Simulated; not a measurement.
System: YbAg.

The calculation's input:

```
crystal:
  lattice:
    - [3.6663622987, 0.0, 0.0]
    - [0.0, 3.6663622987, 0.0]
    - [0.0, 0.0, 3.6663622987]
  atoms:
    - { symbol: Yb, position: [0.0, 0.0, 0.0] }
    - { symbol: Ag, position: [0.5, 0.5, 0.5] }
basis:
  ecutwfc: 420
kpoints:
  mp_grid: { grid: [12, 12, 12] }
hamiltonian:
  xc: pbesol
scf:
  occupations: { method: gaussian, width: 0.15 }
output:
  forces: true
  stress: true
  eigenvalues: true
  write_density: true
  write_potential: true
  elf: true
  volumetric_format: npy
```

Command:

```sh
dft run input.yaml --threads 2 --pin off --max-ram 5120MiB --backend cpu --events-out ev --progress --plain --runs-dir out
```

Below, planes, directions and counts refer to the conventional cell (a = 3.67 Å, b = 3.67 Å, c = 3.67 Å, α = 90.00°, β = 90.00°, γ = 90.00°).

Space group Pm-3m; a generated structure, not necessarily the stable one; built by placing these elements on a known structure type; changed on purpose from its base cell (equal engineering shear yz, xz and xy +0.0000, equal normal strain along x, y and z +0.0250); computed pressure about −3 GPa in this cell; computed without spin polarisation; no Hubbard U on the f states and no spin–orbit coupling.

All numbers below come from DFT PBEsol, scalar-relativistic, plane waves, PAW.

**What can the converged valence pseudo-density and electron localisation function tell about the bonding?**

Yb–Ag (3.18 Å): the density is about 0.14 e/Å³ at the midpoint; the ELF is about 0.15 at the midpoint (no localised pair shows between them).

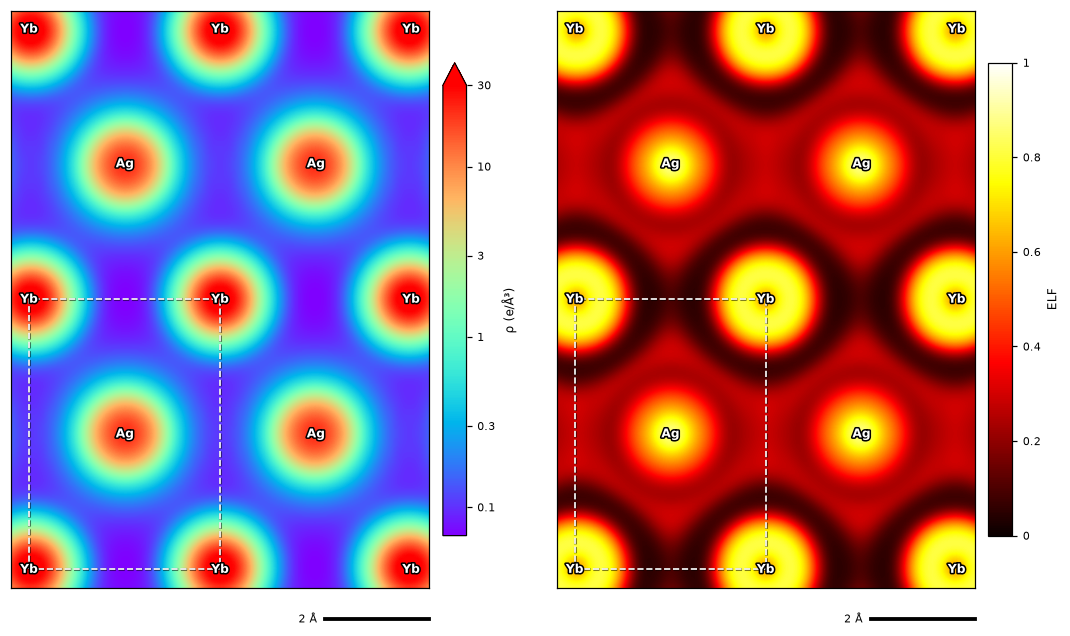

Computed valence pseudo-density and electron localisation function on the (101̄) plane of the conventional cell, in this order. 

The density is the valence pseudo-density of a PAW calculation; it isn't the true density close to the nuclei.

Run time: the PBEsol single point behind this (2 atoms in its input) took 4.5 s of wall time on 2 threads of Arm Neoverse V1, with a peak memory of 0.39 GiB. The host was shared, so the time is rough. The program was a development build.
